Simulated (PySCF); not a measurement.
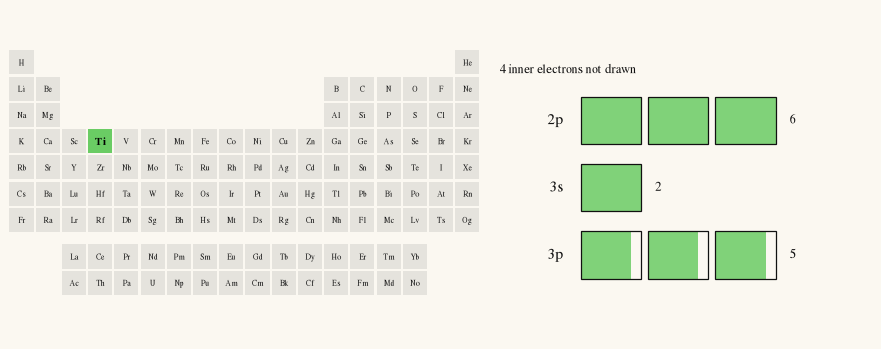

**Figure 1.** Left, the place of titanium in the periodic table; right, the outer shells of the nominal configuration: a box for each of the 2l + 1 orbitals, shaded by the share of the shell that is filled, with the electron count at the right.

**Atomic calculation, with input and output: Ti⁵⁺**

Ti⁵⁺, configuration 1s2 2s2 2p6 3s2 3p5, multiplicity 2. Computed at this level: unrestricted BLYP, even-tempered 19s13p5d5f, non-relativistic, point nucleus (PySCF).

**Input**
```python
from pyscf import gto, scf, dft, mp, cc
mol = gto.M(atom="Ti 0 0 0", charge=5, spin=1, symmetry="D2h",
            basis=gto.etbs([(0, 19, 0.13, 2.5), (1, 13, 0.17, 2.5), (2, 5, 2.3, 2.7), (3, 5, 3.5, 2.7)]))
mf = dft.UKS(mol, xc="BLYP")
mf.irrep_nelec = {'Ag': (3, 3), 'B1u': (2, 2), 'B2u': (2, 2), 'B3u': (2, 1)}
mf.kernel()
```

The script is an equivalent of what the driver set up; the driver started from orbitals of its own, so the log can be shorter than this script's would be, and it computed the properties (radii, ⟨L²⟩, response) afterwards. It held the occupations shell by shell, which the script's counts by irreducible representation don't always enforce.

**Log (extracts)**
```
damping factor = 0
level_shift factor = 0
DIIS = <class 'pyscf.scf.diis.CDIIS'>
diis_start_cycle = 1
diis_space = 10
diis_damp = 0
SCF conv_tol = 1e-09
SCF conv_tol_grad = None
number electrons alpha = 9  beta = 8
XC functionals = BLYP
    A. D. Becke.,  Phys. Rev. A 38, 3098 (1988)
    C. Lee, W. Yang, and R. G. Parr.,  Phys. Rev. B 37, 785 (1988)
    B. Miehlich, A. Savin, H. Stoll, and H. Preuss.,  Chem. Phys. Lett. 157, 200 (1989)
cycle= 1 E= -842.342800357057  delta_E= -0.0151  |g|= 0.022  |ddm|= 0.075
cycle= 2 E= -842.342860383784  delta_E= -6e-05  |g|= 0.00591  |ddm|= 0.011
cycle= 3 E= -842.342864017904  delta_E= -3.63e-06  |g|= 0.00136  |ddm|= 0.00235
cycle= 4 E= -842.342864130537  delta_E= -1.13e-07  |g|= 6.85e-05  |ddm|= 0.000291
cycle= 5 E= -842.342864131297  delta_E= -7.6e-10  |g|= 6e-06  |ddm|= 3.08e-05
converged SCF energy = -842.342864131297  <S^2> = 0.75108411  2S+1 = 2.0010838
```

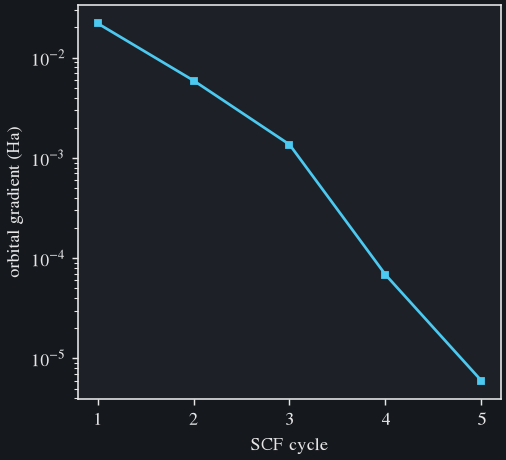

**Figure 2.** Convergence: orbital gradient against the SCF cycle. The residual falls at every step. It goes from 0.022 to 6.0×10⁻⁶ in 5 steps.

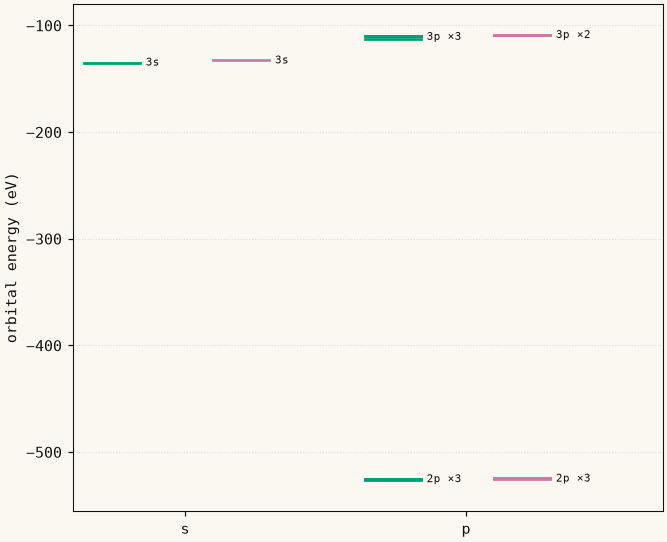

**Figure 3.** Orbital energies of the mean field, from the top down to −526.5 eV, by angular momentum, α spin at the left of each column and β at the right; ×n counts the orbitals under one label. The highest filled orbital is 3p β at −109.1 eV, the lowest empty one p β at −108.7 eV.

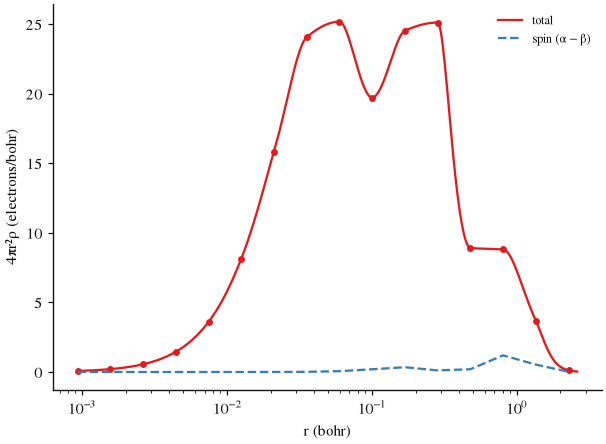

**Figure 4.** Spherically averaged radial density 4πr²ρ of the mean field and its spin part; markers are the stored points, which are sparse, and the line is a monotone interpolation between them. The largest stored value is 25.2 electrons/bohr at r = 0.060 bohr. Root-mean-square radii of the shells: 1s 0.0813, 2p 0.322, 2s 0.356, 3s 1.03, 3p 1.07 bohr.

**Key numbers**

```tsv
quantity	value
outcome	converged
total energy	−842.342864 hartree
kinetic energy	841.719530 hartree
⟨S²⟩	0.751
⟨L²⟩	2.01
SCF iterations	5
hardware	1 CPU thread, shared host
CPU time	0.76 s (integrals apart)
```
